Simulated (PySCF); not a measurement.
**C2H3AlF3N: density, localisation and related maps**

Input

```
{"job": {"kind": "nmr", "xc": "PBE0", "basis": {"default": "pcSseg-1", "Al": "pcSseg-2"}}, "charge": 0, "multiplicity": 1}
Al     0.025871    -0.005584    -2.365773
N      0.033553    -0.002810    -0.373176
C      0.017412    -0.007214     0.776066
C     -0.002317    -0.010151     2.219453
H     -1.042065    -0.064357     2.572869
H      0.464078     0.911375     2.596122
H      0.557108    -0.879064     2.594607
F      1.659318    -0.007516    -2.685137
F     -0.793472     1.412006    -2.668406
F     -0.794835    -1.423435    -2.662214
```

Run with:

```sh
OMP_NUM_THREADS=1 python probes_run.py task.json out
```

Geometry: PBE0-D3(BJ)/def2-SVP.

Method: PBE0/pcSseg-1 Al:pcSseg-2, SCF density, gas phase, non-relativistic (PySCF 2.14.0).

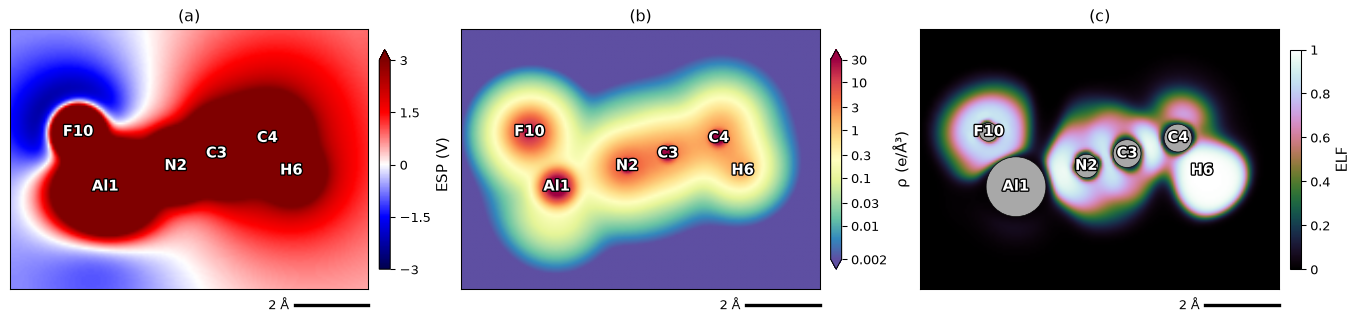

Figure 1. (a) electrostatic potential; (b) total electron density; (c) ELF on the plane of atoms C3, C4 and H6. Grey discs cover the atomic cores in the ELF map.

> Describe what can be read from this map.

- Atoms in the plane: Al, N, C, H and F.
- C–N (1.15 Å): ρ is about 3.5 e/Å³ halfway; the ELF peaks at about 0.85 between the atoms: a multiple bond.
- C–C (1.44 Å): the density is about 1.8 e/Å³ at the midpoint; the ELF peaks at about 0.95 between the atoms, as expected for localised, covalent bonding.
- Al–F (1.66 Å): ρ is about 0.89 e/Å³ halfway; the ELF peaks at about 0.85 in the valence shell of F, 0.6 Å from its nucleus, and is about 0.35 at the midpoint.
- Al–N (1.99 Å): ρ is about 0.5 e/Å³ halfway; the ELF peaks at about 0.95 in the valence shell of N, 0.6 Å from its nucleus, and is about 0.70 at the midpoint.
- C–H (1.10 Å): the density is about 2 e/Å³ at the midpoint; the ELF climbs to about 1 towards the hydrogen, as it does in any bond to H; an ordinary covalent bond to hydrogen.
- The ELF also peaks beside F10, away from the bonds: lone-pair regions.
- In this plane, outside the dense part of the molecule, the potential is most negative (−2.2 V) near F10.

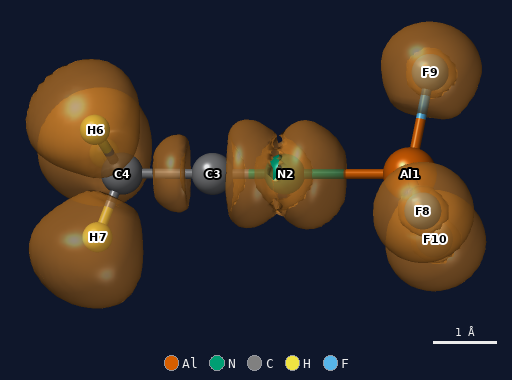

Figure 2. Isosurface of the ELF at 0.75 (orange), seen across its widest extent. Core shells and regions of very low density are left out.

> What do the ELF domains correspond to?

The ELF exceeds this value in one region between bonded C–C atoms (shared pairs), three regions around hydrogen nuclei, one region on N in which the atom's valence shell and bonds are merged and three regions wrapped around F (the valence shell of each).

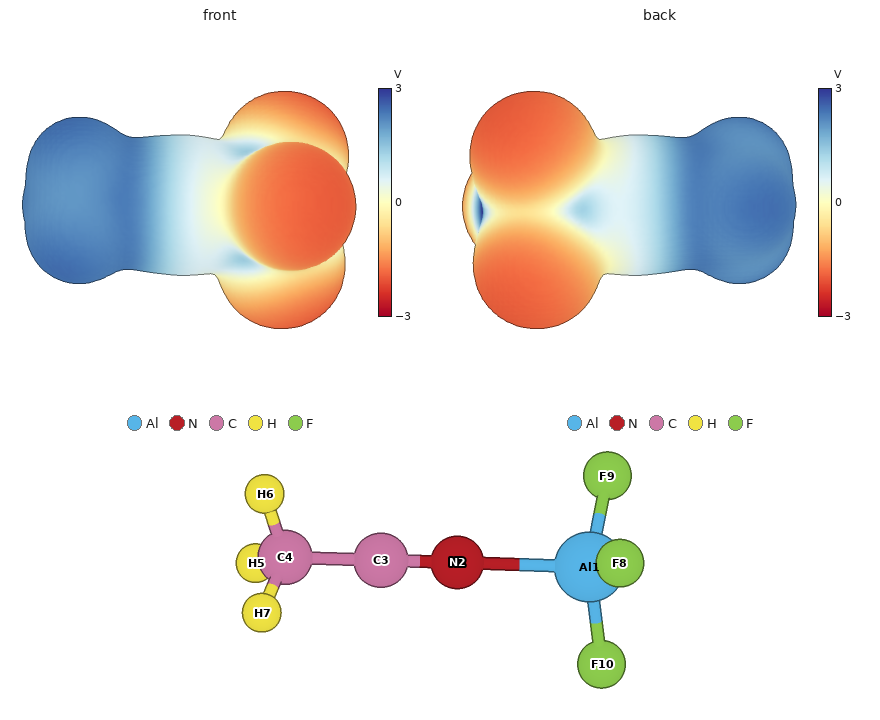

Figure 3. The molecular electrostatic potential painted on the density surface at 0.002 e/bohr³, seen from the front and from behind; the colour scale runs from red (negative) to blue (positive). The bare structure is drawn below in the same view.

> Where is the surface potential most negative and most positive?

The most negative region (about −1.9 V, or −44 kcal/mol for a unit charge) lies over F8, F9 and F10, the most positive (about +2.4 V, or +55 kcal/mol for a unit charge) over Al1, H5, H6 and H7.

> How polar is the molecule by this calculation?

Its dipole moment is 9.90 D.

Time and hardware: the PBE0/pcSseg-1 Al:pcSseg-2 NMR shielding run behind this (10 atoms in its input) needed 37 s of wall time on one thread of Intel Xeon at 2.7 GHz, with a peak memory of 0.9 GiB. The host was shared, so the time is rough.
